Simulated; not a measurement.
NiF₃: geometry relaxation

NiF₃, multiplicity 4, SMILES [F][Ni]([F])[F], computed with UKS r2SCAN-D4/def2-TZVPP.

Figures and captions count atoms from 1; the log counts them from 0 in places.

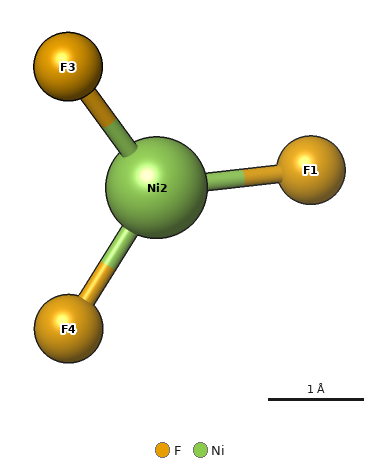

Figure 1. The input geometry (ball-and-stick view, seen at a tilt; atoms are numbered from 1 in the order of the input). Sticks mark near contacts. Bond lengths as drawn: F–Ni 1.73 to 1.75 Å.

The input:
```yaml
crystal:
  periodic: [false, false, false]
  atoms:
    - { symbol: F, position_ang: [-0.12796618, 1.77156341, 0.25532599] }
    - { symbol: Ni, position_ang: [-0.00420634, 0.06054953, 0.00868267] }
    - { symbol: F, position_ang: [1.47407869, -0.86253481, 0.19490052] }
    - { symbol: F, position_ang: [-1.34241617, -0.97034813, -0.45902918] }
magnetization:
  spin_polarized: true
  initial_magnetization: 3
basis:
  gaussian: { orbitals: def2-TZVPP }
hamiltonian:
  xc: r2scan
  dispersion: d4
relax:
  f_tol: 0.002
  max_steps: 150
```

Hardware: 4 threads of Arm Neoverse V1, 24 GiB of memory available, shared host.

Command:
```bash
dft run input.yaml --threads 4 --pin off --max-ram 10240MiB --backend cpu --events-out ev --progress --plain --runs-dir out
```

The program's output:
```
The last accepted step is kept in [file] (removed where the run ends without a failure and the disk answers)
Engine: dft, aarch64-unknown-linux-gnu
Functional definition: r2SCAN
  parameter k0 = 0.174
  parameter k1 = 0.065
  parameter a1 = 4.9479
  exchange = r2scan_x(k0 = k0, k1 = k1, a1 = a1)
  correlation = r2scan_c
951 factors; their error is unknown
mean field evaluation 1: about -49187.2442 eV, gradient 5.4e1 eV
mean field evaluation 2: about -49054.7001 eV, gradient 2.3e2 eV
mean field evaluation 4: about -49189.9438 eV, gradient 3.9e1 eV
mean field evaluation 8: about -49195.1715 eV, gradient 1.2e0 eV
mean field evaluation 16: about -49195.1570 eV, gradient 6.9e-3 eV
mean field evaluation 32: about -49195.1648 eV, gradient 1.9e-5 eV
mean field evaluation 64: about -49195.1648 eV, gradient 4.8e-5 eV
mean field evaluation 96: about -49195.0847 eV, gradient 1.0e-1 eV
mean field -49195.16476089 eV, -1807.8889592824 hartree, gradient 2.7e-7 eV, S^2 3.757893; 10 other end points of the search recorded, 0 dependent functions left out
the calculation of the forces begins
reference -49195.16477014 eV, -1807.8889596222 hartree; 29, 26 occupied and 128, 131 virtual orbitals, 951 factors
relax step   1: F+E_penalty+E_count = -49195.17622686 eV  Δ(F+E_penalty+E_count) = +0.000e0 eV  max|allowed force component| = 5.124e-1 eV/Å  Δτ_max = 0.0000 Å  (668 SCF iters, accepted)
these checks for a lower state are left out or cut short: starts, cluster_reference, orbital_swaps, neighbouring_geometries, increment
951 factors; their error is unknown
mean field evaluation 128: about -49195.0692 eV, gradient 1.9e-1 eV
mean field -49195.06953439 eV, -1807.8854597730 hartree, gradient 8.1e-6 eV, S^2 3.758327; 0 other end points of the search recorded, 0 dependent functions left out
the calculation of the forces begins
reference -49195.06954355 eV, -1807.8854601097 hartree; 29, 26 occupied and 128, 131 virtual orbitals, 951 factors
relax step   2: F+E_penalty+E_count = -49195.08101110 eV  Δ(F+E_penalty+E_count) = +9.522e-2 eV  max|allowed force component| = 8.962e-1 eV/Å  Δτ_max = 0.1947 Å  (85 SCF iters, rejected (line search))
these checks for a lower state are left out or cut short: starts, cluster_reference, orbital_swaps, neighbouring_geometries, increment
951 factors; their error is unknown
mean field -49195.14625496 eV, -1807.8882792020 hartree, gradient 3.8e-7 eV, S^2 3.758031; 0 other end points of the search recorded, 0 dependent functions left out
the calculation of the forces begins
reference -49195.14626419 eV, -1807.8882795410 hartree; 29, 26 occupied and 128, 131 virtual orbitals, 951 factors
relax step   3: F+E_penalty+E_count = -49195.15772459 eV  Δ(F+E_penalty+E_count) = +1.850e-2 eV  max|allowed force component| = 5.347e-1 eV/Å  Δτ_max = 0.0945 Å  (134 SCF iters, rejected (line search))
these checks for a lower state are left out or cut short: starts, cluster_reference, orbital_swaps, neighbouring_geometries, increment
951 factors; their error is unknown
mean field evaluation 160: about -49195.2019 eV, gradient 1.1e-1 eV
mean field -49195.18524897 eV, -1807.8897122053 hartree, gradient 3.3e-7 eV, S^2 3.757726; 0 other end points of the search recorded, 0 dependent functions left out
the calculation of the forces begins
reference -49195.18525839 eV, -1807.8897125518 hartree; 29, 26 occupied and 128, 131 virtual orbitals, 951 factors
relax step   4: F+E_penalty+E_count = -49195.19676341 eV  Δ(F+E_penalty+E_count) = -2.054e-2 eV  max|allowed force component| = 1.385e-1 eV/Å  Δτ_max = 0.0472 Å  (136 SCF iters, accepted)
these checks for a lower state are left out or cut short: starts, cluster_reference, orbital_swaps, neighbouring_geometries, increment
951 factors; their error is unknown
mean field evaluation 192: about -49195.1869 eV, gradient 1.8e-5 eV
mean field -49195.18694462 eV, -1807.8897745194 hartree, gradient 2.8e-7 eV, S^2 3.757937; 0 other end points of the search recorded, 0 dependent functions left out
the calculation of the forces begins
reference -49195.18695403 eV, -1807.8897748651 hartree; 29, 26 occupied and 128, 131 virtual orbitals, 951 factors
relax step   5: F+E_penalty+E_count = -49195.19845845 eV  Δ(F+E_penalty+E_count) = -1.695e-3 eV  max|allowed force component| = 3.068e-2 eV/Å  Δτ_max = 0.0188 Å  (147 SCF iters, accepted)
these checks for a lower state are left out or cut short: starts, cluster_reference, orbital_swaps, neighbouring_geometries, increment
951 factors; their error is unknown
mean field -49195.18712176 eV, -1807.8897810291 hartree, gradient 3.5e-7 eV, S^2 3.757935; 0 other end points of the search recorded, 0 dependent functions left out
the calculation of the forces begins
reference -49195.18713116 eV, -1807.8897813748 hartree; 29, 26 occupied and 128, 131 virtual orbitals, 951 factors
relax step   6: F+E_penalty+E_count = -49195.19863527 eV  Δ(F+E_penalty+E_count) = -1.768e-4 eV  max|allowed force component| = 2.922e-2 eV/Å  Δτ_max = 0.0080 Å  (140 SCF iters, accepted)
these checks for a lower state are left out or cut short: starts, cluster_reference, orbital_swaps, neighbouring_geometries, increment
951 factors; their error is unknown
mean field evaluation 224: about -49195.2045 eV, gradient 1.7e-1 eV
mean field -49195.18712965 eV, -1807.8897813192 hartree, gradient 3.1e-7 eV, S^2 3.757927; 0 other end points of the search recorded, 0 dependent functions left out
the calculation of the forces begins
reference -49195.18713906 eV, -1807.8897816648 hartree; 29, 26 occupied and 128, 131 virtual orbitals, 951 factors
relax step   7: F+E_penalty+E_count = -49195.19864267 eV  Δ(F+E_penalty+E_count) = -7.398e-6 eV  max|allowed force component| = 2.178e-2 eV/Å  Δτ_max = 0.0005 Å  (118 SCF iters, accepted)
these checks for a lower state are left out or cut short: starts, cluster_reference, orbital_swaps, neighbouring_geometries, increment
951 factors; their error is unknown
mean field evaluation 256: about -49195.1871 eV, gradient 3.1e-7 eV
mean field -49195.18713224 eV, -1807.8897814142 hartree, gradient 3.1e-7 eV, S^2 3.757923; 0 other end points of the search recorded, 0 dependent functions left out
the calculation of the forces begins
reference -49195.18714164 eV, -1807.8897817598 hartree; 29, 26 occupied and 128, 131 virtual orbitals, 951 factors
relax step   8: F+E_penalty+E_count = -49195.19864483 eV  Δ(F+E_penalty+E_count) = -2.154e-6 eV  max|allowed force component| = 2.066e-2 eV/Å  Δτ_max = 0.0002 Å  (130 SCF iters, accepted)
these checks for a lower state are left out or cut short: starts, cluster_reference, orbital_swaps, neighbouring_geometries, increment
951 factors; their error is unknown
mean field -49195.18713565 eV, -1807.8897815398 hartree, gradient 3.1e-7 eV, S^2 3.757925; 0 other end points of the search recorded, 0 dependent functions left out
the calculation of the forces begins
reference -49195.18714506 eV, -1807.8897818854 hartree; 29, 26 occupied and 128, 131 virtual orbitals, 951 factors
relax step   9: F+E_penalty+E_count = -49195.19864822 eV  Δ(F+E_penalty+E_count) = -3.396e-6 eV  max|allowed force component| = 1.640e-2 eV/Å  Δτ_max = 0.0003 Å  (126 SCF iters, accepted)
these checks for a lower state are left out or cut short: starts, cluster_reference, orbital_swaps, neighbouring_geometries, increment
951 factors; their error is unknown
mean field evaluation 288: about -49195.1871 eV, gradient 1.6e-6 eV
mean field -49195.18714020 eV, -1807.8897817070 hartree, gradient 2.5e-7 eV, S^2 3.757925; 0 other end points of the search recorded, 0 dependent functions left out
the calculation of the forces begins
reference -49195.18714961 eV, -1807.8897820525 hartree; 29, 26 occupied and 128, 131 virtual orbitals, 951 factors
relax step  10: F+E_penalty+E_count = -49195.19865283 eV  Δ(F+E_penalty+E_count) = -4.606e-6 eV  max|allowed force component| = 3.164e-3 eV/Å  Δτ_max = 0.0005 Å  (117 SCF iters, accepted)
these checks for a lower state are left out or cut short: starts, cluster_reference, orbital_swaps, neighbouring_geometries, increment
951 factors; their error is unknown
mean field -49195.18714026 eV, -1807.8897817090 hartree, gradient 2.7e-7 eV, S^2 3.757931; 0 other end points of the search recorded, 0 dependent functions left out
the calculation of the forces begins
reference -49195.18714966 eV, -1807.8897820545 hartree; 29, 26 occupied and 128, 131 virtual orbitals, 951 factors
relax step  11: F+E_penalty+E_count = -49195.19865283 eV  Δ(F+E_penalty+E_count) = -4.075e-9 eV  max|allowed force component| = 1.037e-3 eV/Å  Δτ_max = 0.0006 Å  (120 SCF iters, accepted)
951 factors; their error is unknown
mean field evaluation 320: about -49195.1982 eV, gradient 1.4e-1 eV
mean field evaluation 352: about -49195.1862 eV, gradient 2.6e-2 eV
mean field evaluation 384: about -49194.8553 eV, gradient 1.0e1 eV
```

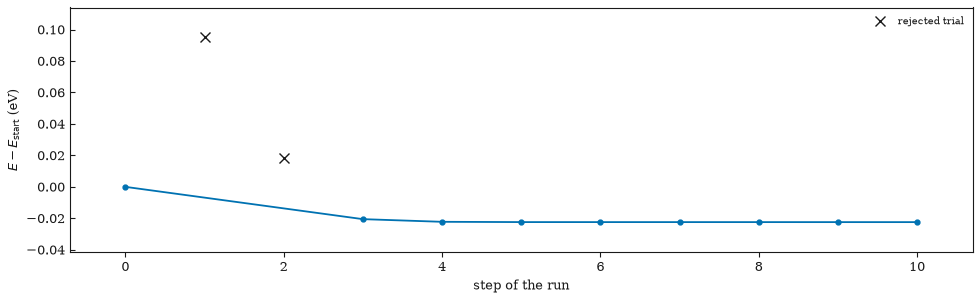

Figure 2. Progress of the relaxation, step by step (the first geometry is step 0 here and step 1 in the log).

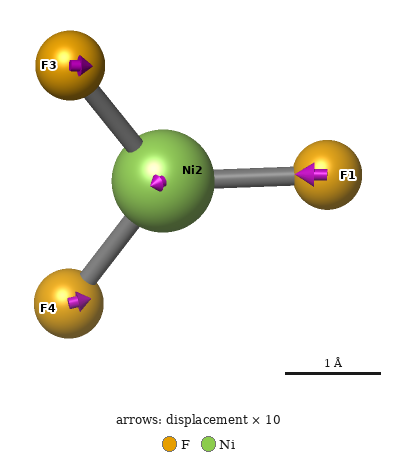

Figure 3. The starting structure with the displacements as pink arrows, magnified 10 times (ball-and-stick view, seen at a tilt). The two geometries are laid on each other by the best rigid fit. The atom that moves furthest after the best rigid fit is F1 (0.034 Å). By element the largest moves are F 0.034 Å, Ni 0.018 Å. Distances before and after: Ni2–F3 1.753 → 1.728 Å, F1–Ni2 1.733 → 1.714 Å. Among the angles that change: F3–Ni2–F4 111.3° → 113.3°. Over 10 geometry steps the energy falls by 0.022 eV. Largest force component: 0.51 eV/Å at the start, 0.001 eV/Å at the end. The line search rejected the trial steps at points 1, 2 (counted from 0) and went back. (Atoms are counted from 1 in the order of the input.)

```
mean field -49195.18714026 eV, -1807.8897817090 hartree, gradient 2.7e-7 eV, S^2 3.757931; 9 other end points of the search recorded, 0 dependent functions left out
the calculation of the forces begins
reference -49195.18714966 eV, -1807.8897820545 hartree; 29, 26 occupied and 128, 131 virtual orbitals, 951 factors
Total energy: -49195.19866224 eV, -1807.8902051338 hartree
Atom 0 at    -0.126023     1.737465     0.253683 Å, force     0.000234    -0.001037    -0.000207 eV/Å
Atom 1 at    -0.001259     0.047465    -0.002620 Å, force    -0.000005    -0.000707     0.000157 eV/Å
Atom 2 at     1.468173    -0.838914     0.200597 Å, force    -0.000420     0.000992    -0.000025 eV/Å
Atom 3 at    -1.341401    -0.946786    -0.451779 Å, force     0.000190     0.000752     0.000075 eV/Å
Dipole moment:    -0.004357     0.100758     0.002786 e Å
```

Trajectory as extended XYZ (Å, eV, eV/Å), 11 frames, from step=1 to step=11:
```
4
Properties=species:S:1:pos:R:3:forces:R:3 step=1 energy=-49195.17623
F    -0.1280    1.7716    0.2553    0.0347  -0.5124  -0.0620
Ni   -0.0042    0.0605    0.0087    0.0248  -0.2502  -0.0684
F     1.4741   -0.8625    0.1949   -0.4926   0.3639  -0.0422
F    -1.3424   -0.9703   -0.4590    0.4331   0.3988   0.1726
4
Properties=species:S:1:pos:R:3:forces:R:3 step=2 energy=-49195.08101 accepted=F
F    -0.1423    1.7468    0.3215    0.1217  -0.6299  -0.4171
Ni    0.0385    0.0860   -0.1796   -0.1968  -0.3226   0.8962
F     1.4553   -0.8630    0.2549   -0.4968   0.4560  -0.3636
F    -1.3520   -0.9705   -0.3970    0.5718   0.4966  -0.1155
4
Properties=species:S:1:pos:R:3:forces:R:3 step=3 energy=-49195.15772 accepted=F
F    -0.1350    1.7600    0.2877    0.0727  -0.5347  -0.2221
Ni    0.0166    0.0710   -0.0829   -0.0805  -0.2584   0.3857
F     1.4692   -0.8619    0.2250   -0.4647   0.3788  -0.1906
F    -1.3513   -0.9699   -0.4299    0.4725   0.4144   0.0270
4
Properties=species:S:1:pos:R:3:forces:R:3 step=4 energy=-49195.19676
F    -0.1265    1.7244    0.2580    0.0066  -0.0208  -0.0246
Ni    0.0033    0.0358   -0.0203   -0.0234   0.1385   0.0761
F     1.4808   -0.8260    0.2107    0.0407  -0.0577  -0.0183
F    -1.3581   -0.9350   -0.4485   -0.0238  -0.0600  -0.0333
4
Properties=species:S:1:pos:R:3:forces:R:3 step=5 energy=-49195.19846
F    -0.1266    1.7351    0.2563    0.0004   0.0307  -0.0061
Ni    0.0007    0.0481   -0.0107   -0.0061  -0.0232   0.0265
F     1.4684   -0.8381    0.2035    0.0068  -0.0037  -0.0093
F    -1.3429   -0.9459   -0.4492   -0.0011  -0.0038  -0.0111
4
Properties=species:S:1:pos:R:3:forces:R:3 step=6 energy=-49195.19864
F    -0.1260    1.7362    0.2536   -0.0018   0.0292   0.0039
Ni   -0.0011    0.0474   -0.0030    0.0007  -0.0252  -0.0026
F     1.4685   -0.8383    0.2009    0.0015  -0.0021  -0.0005
F    -1.3419   -0.9461   -0.4516   -0.0003  -0.0019  -0.0009
4
Properties=species:S:1:pos:R:3:forces:R:3 step=7 energy=-49195.19864
F    -0.1260    1.7363    0.2535   -0.0013   0.0209   0.0032
Ni   -0.0012    0.0471   -0.0027    0.0008  -0.0218  -0.0033
F     1.4690   -0.8382    0.2009   -0.0033   0.0002  -0.0008
F    -1.3423   -0.9460   -0.4519    0.0038   0.0007   0.0009
4
Properties=species:S:1:pos:R:3:forces:R:3 step=8 energy=-49195.19864
F    -0.1260    1.7365    0.2535   -0.0009   0.0142   0.0022
Ni   -0.0012    0.0471   -0.0026    0.0008  -0.0207  -0.0033
F     1.4692   -0.8382    0.2009   -0.0076   0.0028  -0.0012
F    -1.3425   -0.9461   -0.4519    0.0077   0.0036   0.0023
4
Properties=species:S:1:pos:R:3:forces:R:3 step=9 energy=-49195.19865
F    -0.1260    1.7367    0.2536   -0.0006   0.0107   0.0016
Ni   -0.0012    0.0472   -0.0026    0.0005  -0.0164  -0.0025
F     1.4690   -0.8384    0.2009   -0.0062   0.0026  -0.0010
F    -1.3423   -0.9462   -0.4519    0.0063   0.0032   0.0019
4
Properties=species:S:1:pos:R:3:forces:R:3 step=10 energy=-49195.19865
F    -0.1261    1.7371    0.2536    0.0003  -0.0014  -0.0002
Ni   -0.0012    0.0471   -0.0026   -0.0006   0.0032   0.0004
F     1.4686   -0.8386    0.2007    0.0007  -0.0008   0.0000
F    -1.3418   -0.9464   -0.4518   -0.0004  -0.0010  -0.0003
4
Properties=species:S:1:pos:R:3:forces:R:3 step=11 energy=-49195.19865
F    -0.1260    1.7375    0.2537    0.0002  -0.0010  -0.0002
Ni   -0.0013    0.0475   -0.0026    0.0000  -0.0007   0.0002
F     1.4682   -0.8389    0.2006   -0.0004   0.0010   0.0000
F    -1.3414   -0.9468   -0.4518    0.0002   0.0008   0.0001
```

Summary:

```tsv
quantity	value
outcome	converged
total energy	−49195.1987 eV
mean-field energy	−49195.1871 eV
⟨S²⟩	3.758
SCF solution under orbital rotations	stable
largest force (length of the vector) at the end	0.001 eV/Å
wall time	4.2 min (CPU time 16 min)
peak memory	0.47 GiB
```
